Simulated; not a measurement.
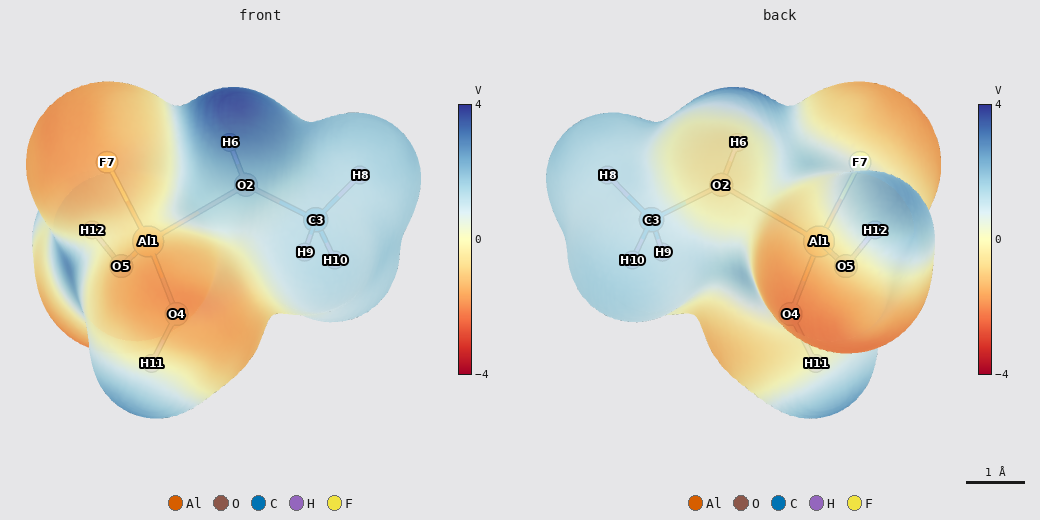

CH6AlFO3. The electrostatic potential painted on the density surface at 0.004 e/bohr³, seen from the front and from behind; the colour scale runs from red (negative) to blue (positive).

All numbers below come from an electronic-structure code, RKS PBE-D4/def2-SVP.

Input file:

```
crystal:
  periodic: [false, false, false]
  atoms:
    - { symbol: Al, position_ang: [-0.235814, 0.551138, -0.932487] }
    - { symbol: O, position_ang: [0.724358, -0.608076, 0.084917] }
    - { symbol: C, position_ang: [0.137099, -1.67236, 0.811] }
    - { symbol: O, position_ang: [-1.932066, 0.508926, -0.795533] }
    - { symbol: O, position_ang: [0.575436, 1.543471, -2.059042] }
    - { symbol: H, position_ang: [1.042685, 1.056776, 1.577265] }
    - { symbol: F, position_ang: [0.695126, 1.904524, 1.661605] }
    - { symbol: H, position_ang: [0.740539, -1.880097, 1.723697] }
    - { symbol: H, position_ang: [-0.907337, -1.461327, 1.135726] }
    - { symbol: H, position_ang: [0.116868, -2.613114, 0.211975] }
    - { symbol: H, position_ang: [-2.498106, 1.131011, -1.277832] }
    - { symbol: H, position_ang: [1.541112, 1.539028, -2.141391] }
basis:
  gaussian: { orbitals: def2-SVP }
hamiltonian:
  xc: pbe
  dispersion: d4
relax:
  f_tol: 0.03
  max_steps: 50
output:
  orbitals: {}
```

Run with:

```sh
dft run input.yaml --threads 2 --pin off --max-ram 3072MiB --backend cpu --events-out ev --progress --plain --runs-dir out
```

The fields are those of the relaxed geometry.

> Where is the surface potential most negative and most positive?

The most negative region (about −2.2 V) lies over O5, the most positive (about +3.6 V) over H6. O5 is a likely acceptor of a hydrogen bond.

Timing: the PBE-D4/def2-SVP relaxation behind this (12 atoms in its input) took 48 s (wall time) on 2 threads of Arm Neoverse V1, with a peak memory of 0.16 GiB. The host was shared with other jobs. The program was a development build.
